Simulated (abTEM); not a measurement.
# How BeCo diffracts electrons along [110]

BeCo in the cubic space group Pm3̄m, with a = 2.594 Å. A parallel beam of 100 keV electrons enters along [110]; the intensities behind ever thicker crystals come from a multislice simulation (abTEM), averaged over 3 snapshots of vibrating atoms. Each diffracted beam stands for itself alone; its equivalents by symmetry are as strong.

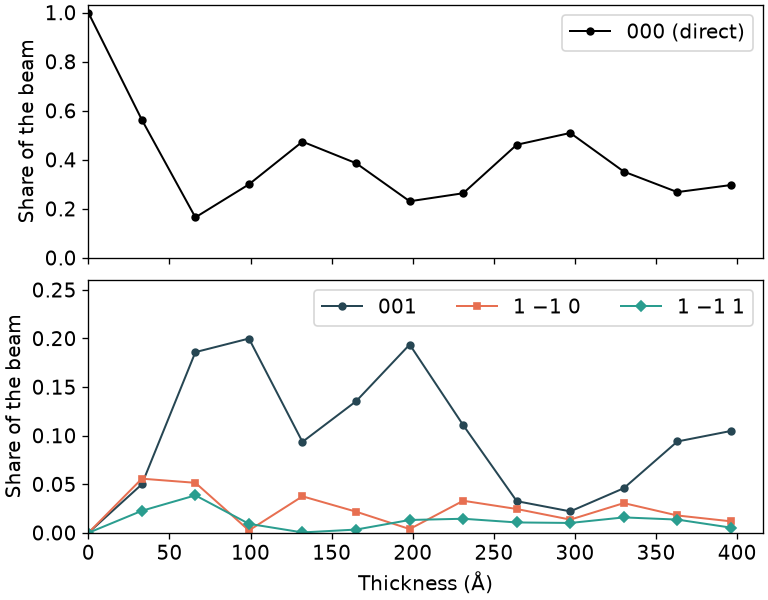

The direct beam falls to 17 % near 66 Å and is back at 47 % near 132 Å. Electrons scatter so strongly that those in the diffracted beams are scattered back again; in thick crystals intensity swings to and fro between the beams. The strongest diffracted beam, 001, reaches 20.0 % at 99 Å. The potential includes the change by bonding. With free atoms instead, the largest difference among the thicknesses shown is on 000 at 264 Å: 45.8 instead of 46.1 %. The points lie 33 Å apart, so quicker swings would not show. The structure is taken as given: this run doesn't tell whether it is the form that the compound takes at room conditions.

Measured cost: 11 s on 1 thread of Arm Neoverse V2, shared host (abTEM, diffraction pattern, BeCo).
